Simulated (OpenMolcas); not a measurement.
Single-point calculation, with input and output: PH₂ (charge −1) (part 1 of 3)

PH₂ (phosphanide), charge −1, computed with MRCI/6-31G (OpenMolcas 26.06).

The geometry comes from this level: GFN2-xTB.

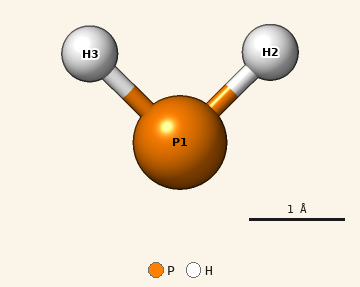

**Figure 1.** The structure as given in the input (ball-and-stick view, seen on its broad side; atoms are numbered from 1 in the order of the input).

### Input
```
* H2P MRCI
&GATEWAY
BASLIB = $CurrDir
BASISSET
P.6-31G....
P1 0.498920 -0.293580 0.245050 angstrom
End of Basis
BASISSET
H.6-31G....
H2 0.105590 0.990220 0.165130 angstrom
H3 -0.604500 -0.696650 -0.410180 angstrom
End of Basis
&SEWARD
&RASSCF
FILEORB = $CurrDir/step2.RasOrb
SPIN = 1
NACTEL = 2 0 0
INACTIVE = 8
RAS2 = 2
ORBLISTING = Nothing
&MOTRA
LUMORB
FROZEN = 5
&GUGA
ELECTRONS = 8
SPIN = 1
INACTIVE = 3
ACTIVE = 2
CIALL = 1
&MRCI
SDCI
```

Machine: 1 thread of Arm Neoverse V2, 24 GiB of memory available, shared host.

Run as:
```bash
export MOLCAS_MEM=1860
pymolcas step5.input > step5.log
```

### Output
```
--- Start Module: gateway ---

                                              &GATEWAY

                       available to each process: 1.9 GB of memory, 1 thread

 Basis Set     1 Label: P.6-31G....
 Basis set is read from library:.
 basistype.tbl is not found

 Basis Set     2 Label: H.6-31G....
 Basis set is read from library:.
 basistype.tbl is not found

++    Symmetry information:
      ---------------------

                    Character Table for C1

                             E
                    a        1  x, y, xy, Rz, z, xz, Ry, yz, Rx, I
--

++    Basis set information:
      ----------------------

      Basis set label: P.6-31G.........

      Electronic valence basis set:
      ------------------
      Associated Effective Charge  15.000000 au
      Associated Actual Charge     15.000000 au
      Nuclear Model: Point charge

      Shell  nPrim  nBasis  Cartesian Spherical Contaminant
         s      16       4        X
         p      10       3        X

      Basis set label: H.6-31G.........

      Electronic valence basis set:
      ------------------
      Associated Effective Charge   1.000000 au
      Associated Actual Charge      1.000000 au
      Nuclear Model: Point charge

      Shell  nPrim  nBasis  Cartesian Spherical Contaminant
         s       4       2        X
--

++    Molecular structure info:
      -------------------------

                    ************************************************
                    **** Cartesian Coordinates / bohr, angstrom ****
                    ************************************************

     Center  Label                x              y              z                     x              y              z
        1      P1               0.942822      -0.554786       0.463077              0.498920      -0.293580       0.245050
        2      H2               0.199536       1.871245       0.312050              0.105590       0.990220       0.165130
        3      H3              -1.142339      -1.316478      -0.775128             -0.604500      -0.696650      -0.410180

                    ***************************************
                    *    InterNuclear Distances / bohr    *
                    ***************************************

               1 P1            2 H2            3 H3
    1 P1       0.000000
    2 H2       2.541831        0.000000
    3 H3       2.541894        3.625488        0.000000

                    *******************************************
                    *    InterNuclear Distances / angstrom    *
                    *******************************************

               1 P1            2 H2            3 H3
    1 P1       0.000000
    2 H2       1.345079        0.000000
    3 H3       1.345112        1.918525        0.000000

                    **************************************
                    *    Valence Bond Angles / degree    *
                    **************************************
                          Atom centers                 Phi
                      2 H2       1 P1       3 H3        90.98
--

            Nuclear Potential Energy             12.07819318 au

--- Stop Module: gateway /rc=_RC_ALL_IS_WELL_ ---

--- Start Module: seward ---

                                              &SEWARD

                       available to each process: 1.9 GB of memory, 1 thread

               SEWARD will generate:
                  Multipole Moment integrals up to order  2
                  Kinetic Energy integrals
                  Nuclear Attraction integrals (point charge)
                  One-Electron Hamiltonian integrals
                  Velocity integrals
                  Orbital angular momentum around (  0.8564  -0.5039   0.4206 )
                  Velocity quadrupole around (  0.8564  -0.5039   0.4206 )
                  Two-Electron Repulsion integrals

                   Integrals are discarded if absolute value <: 1.00E-14
                   Integral cutoff threshold is set to       <: 1.00E-16

            Nuclear Potential Energy             12.07819318 au

      Basis set specifications :
      Symmetry species         a
      Basis functions           17

--- Stop Module: seward /rc=_RC_ALL_IS_WELL_ ---

--- Start Module: rasscf ---

                                              &RASSCF

                       available to each process: 1.9 GB of memory, 1 thread

      Header of the ONEINT file:
      --------------------------

      OrdInt status: non-squared

      Cartesian coordinates in angstrom:
      -----------------------------------------------------
      No.  Label        X            Y            Z
      -----------------------------------------------------
       1   P1         0.49892000  -0.29358000   0.24505000
       2   H2         0.10559000   0.99022000   0.16513000
       3   H3        -0.60450000  -0.69665000  -0.41018000
      -----------------------------------------------------
      Nuclear repulsion energy =   12.07819318

++    Wave function specifications:
      -----------------------------

      Number of closed shell electrons          16
      Number of electrons in active shells       2
      Max number of holes in RAS1 space          0
      Max nr of electrons in RAS3 space          0
      Number of inactive orbitals                8
      Number of active orbitals                  2
      Number of secondary orbitals               7
      Spin quantum number                      0.0
      State symmetry                             1
--

++    Orbital specifications:
      -----------------------

      Symmetry species                           1
                                                 a
      Frozen orbitals                            0
      Inactive orbitals                          8
      Active orbitals                            2
      RAS1 orbitals                              0
      RAS2 orbitals                              2
      RAS3 orbitals                              0
      Secondary orbitals                         7
      Deleted orbitals                           0
      Number of basis functions                 17
--

++    CI expansion specifications:
      ----------------------------

      Number of CSFs                             3
      Number of spin combinations                3
      Number of determinants                     4
      Number of root(s) required                 1
      Root chosen for geometry opt.              1
      CI root used                               1

      highest root included in the CI            1
      max. size of the explicit Hamiltonian      3
--

++    Optimization specifications:
      ----------------------------

      RASSCF algorithm: Conventional
      Maximum number of macro iterations       200
      Maximum number of SX iterations          100
      Threshold for RASSCF energy            1.000E-08
      Threshold for max MO rotation          1.000E-01
      Threshold for max BLB element          1.000E-04
      Level shift parameter                  5.000E-01
      Make Quasi-Newton update
--

      The MO-coefficients are taken from the file:
      step2.RasOrb
      Title: RASSCF average (pseudo-natural) orbitals

      Total molecular charge   -1.00

      ************************************************************************************************************************
      *                                            Wave function control section                                             *
      ************************************************************************************************************************

                                         RASSCF iterations: Energy and convergence statistics
                                         ----------------------------------------------------

          iter iter root      energy       change     param      element    value   shift minimum  type update hh:mm:ss
 Nr of preliminary CI iterations:   1
        1   1    5    1  -341.79801386    0.00E+00  -1.00E-02    7  13 1  7.31E-05   0.00   0.00    SX    NO    0:00:00
        2   1    5    1  -341.79801507   -1.21E-06* -1.95E-02    6  10 1 -3.28E-05   0.00   0.00    SX    NO    0:00:00
        3   1    5    1  -341.79801909   -4.02E-06* -3.78E-02    6  10 1 -6.44E-05   0.00   0.00    SX    NO    0:00:00
        4   1    5    1  -341.79803419   -1.51E-05* -7.15E-02    6  10 1 -1.28E-04*  0.00   0.00    SX    NO    0:00:00
        5   1    5    1  -341.79809060   -5.64E-05* -8.15E-02    6  10 1 -2.69E-04*  0.00   2.50    LS   YES    0:00:00
        6   1    6    1  -341.79820280   -1.12E-04* -8.99E-02    6  10 1 -4.87E-04*  0.00   2.50    LS   YES    0:00:00
        7   1    6    1  -341.79838974   -1.87E-04* -1.17E-01*   6  10 1 -8.09E-04*  0.00   2.50    QN   YES    0:00:00
        8   1    6    1  -341.79815948    2.30E-04* -9.04E-02    6  10 1 -6.31E-04*  0.00  -0.50    LS   YES    0:00:00
        9   1    6    1  -341.79832720   -1.68E-04* -9.70E-02    6  10 1 -7.57E-04*  0.00   2.50    LS   YES    0:00:00
       10   1    6    1  -341.79858084   -2.54E-04* -1.34E-01*   6  10 1 -9.76E-04*  0.00   2.50    QN   YES    0:00:00
       11   1    6    1  -341.79825133    3.30E-04* -9.97E-02    6  10 1 -9.65E-04*  0.00  -0.50    LS   YES    0:00:00
       12   1    6    1  -341.79848342   -2.32E-04* -1.04E-01*   6  10 1 -9.60E-04*  0.00   2.50    LS   YES    0:00:00
       13   1    6    1  -341.79880396   -3.21E-04* -1.63E-01*   6  10 1 -1.02E-03*  0.00   2.50    QN   YES    0:00:00
       14   1    6    1  -341.79833827    4.66E-04* -1.15E-01*   6  10 1 -1.25E-03*  0.00  -0.50    LS   YES    0:00:00
       15   1    6    1  -341.79864634   -3.08E-04* -1.15E-01*   6  10 1 -1.08E-03*  0.00   2.50    LS   YES    0:00:00
       16   1    6    1  -341.79903600   -3.90E-04* -2.02E-01*   6  10 1 -9.50E-04*  0.00   2.50    QN   YES    0:00:00
       17   1    6    1  -341.79840331    6.33E-04* -1.33E-01*   6  10 1 -1.43E-03*  0.00  -0.50    LS   YES    0:00:00
       18   1    6    1  -341.79878956   -3.86E-04* -1.27E-01*   6  10 1 -1.12E-03*  0.00   2.50    LS   YES    0:00:00
       19   1    6    1  -341.79923910   -4.50E-04* -2.46E-01*  10  11 1 -8.47E-04*  0.00   2.50    QN   YES    0:00:00
       20   1    6    1  -341.79843801    8.01E-04* -1.50E-01*   6  10 1 -1.49E-03*  0.00  -0.50    LS   YES    0:00:00
       21   1    6    1  -341.79888968   -4.52E-04* -1.38E-01*   6  10 1 -1.09E-03*  0.00   2.50    LS   YES    0:00:00
       22   1    6    1  -341.79938158   -4.92E-04* -2.83E-01*  10  11 1 -8.52E-04*  0.00   2.50    QN   YES    0:00:00
       23   1    6    1  -341.79844638    9.35E-04* -1.64E-01*   9  15 1 -1.50E-03*  0.00  -0.50    LS   YES    0:00:00
       24   1    6    1  -341.79894122   -4.95E-04* -1.46E-01*   6  10 1 -1.05E-03*  0.00   2.50    LS   YES    0:00:00
       25   1    6    1  -341.79945834   -5.17E-04* -3.09E-01*  10  11 1 -8.48E-04*  0.00   2.50    QN   YES    0:00:00
       26   1    6    1  -341.79844445    1.01E-03* -1.73E-01*   9  15 1 -1.56E-03*  0.00  -0.50    LS   YES    0:00:00
       27   1    6    1  -341.79896092   -5.16E-04* -1.52E-01*   6  10 1 -1.02E-03*  0.00   2.50    LS   YES    0:00:00
       28   1    6    1  -341.79949005   -5.29E-04* -3.23E-01*  10  11 1 -8.46E-04*  0.00   2.50    QN   YES    0:00:00
       29   1    6    1  -341.79844296    1.05E-03* -1.79E-01*   9  15 1 -1.57E-03*  0.00  -0.50    LS   YES    0:00:00
       30   1    6    1  -341.79896759   -5.25E-04* -1.56E-01*   6  10 1 -1.01E-03*  0.00   2.50    LS   YES    0:00:00
       31   1    6    1  -341.79950070   -5.33E-04* -3.32E-01*  10  11 1 -8.45E-04*  0.00   2.50    QN   YES    0:00:00
       32   1    6    1  -341.79844287    1.06E-03* -1.83E-01*   9  15 1 -1.56E-03*  0.00  -0.50    LS   YES    0:00:00
       33   1    6    1  -341.79896964   -5.27E-04* -1.59E-01*   6  10 1 -1.01E-03*  0.00   2.50    LS   YES    0:00:00
       34   1    6    1  -341.79950312   -5.33E-04* -3.39E-01*  10  11 1 -8.44E-04*  0.00   2.50    QN   YES    0:00:00
       35   1    6    1  -341.79844344    1.06E-03* -1.86E-01*   9  15 1 -1.54E-03*  0.00  -0.50    LS   YES    0:00:00
       36   1    6    1  -341.79897002   -5.27E-04* -1.62E-01*   6  10 1 -1.01E-03*  0.00   2.50    LS   YES    0:00:00
       37   1    6    1  -341.79950240   -5.32E-04* -3.45E-01*  10  11 1 -8.44E-04*  0.00   2.50    QN   YES    0:00:00
       38   1    6    1  -341.79844429    1.06E-03* -1.89E-01*   9  15 1 -1.51E-03*  0.00  -0.50    LS   YES    0:00:00
       39   1    6    1  -341.79896969   -5.25E-04* -1.64E-01*   6  10 1 -1.02E-03*  0.00   2.50    LS   YES    0:00:00
       40   1    6    1  -341.79950032   -5.31E-04* -3.51E-01*  10  11 1 -8.45E-04*  0.00   2.50    QN   YES    0:00:00
       41   1    6    1  -341.79844520    1.06E-03* -1.93E-01*   9  15 1 -1.49E-03*  0.00  -0.50    LS   YES    0:00:00
       42   1    6    1  -341.79896897   -5.24E-04* -1.67E-01*   6  10 1 -1.02E-03*  0.00   2.50    LS   YES    0:00:00
       43   1    6    1  -341.79949745   -5.28E-04* -3.57E-01*  10  11 1 -8.45E-04*  0.00   2.50    QN   YES    0:00:00
       44   1    6    1  -341.79844612    1.05E-03* -1.96E-01*   9  15 1 -1.46E-03*  0.00  -0.50    LS   YES    0:00:00
       45   1    6    1  -341.79896792   -5.22E-04* -1.70E-01*   6  10 1 -1.03E-03*  0.00   2.50    LS   YES    0:00:00
       46   1    6    1  -341.79949394   -5.26E-04* -3.63E-01*  10  11 1 -8.46E-04*  0.00   2.50    QN   YES    0:00:00
       47   1    6    1  -341.79844712    1.05E-03* -1.99E-01*   6  10 1 -1.45E-03*  0.00  -0.50    LS   YES    0:00:00
       48   1    6    1  -341.79896661   -5.19E-04* -1.72E-01*   6  10 1 -1.03E-03*  0.00   2.50    LS   YES    0:00:00
```

Time and hardware: the OpenMolcas run behind this (3 atoms in its input) took 3.3 s on one thread of Arm Neoverse V2. The machine was shared, so the time is rough.
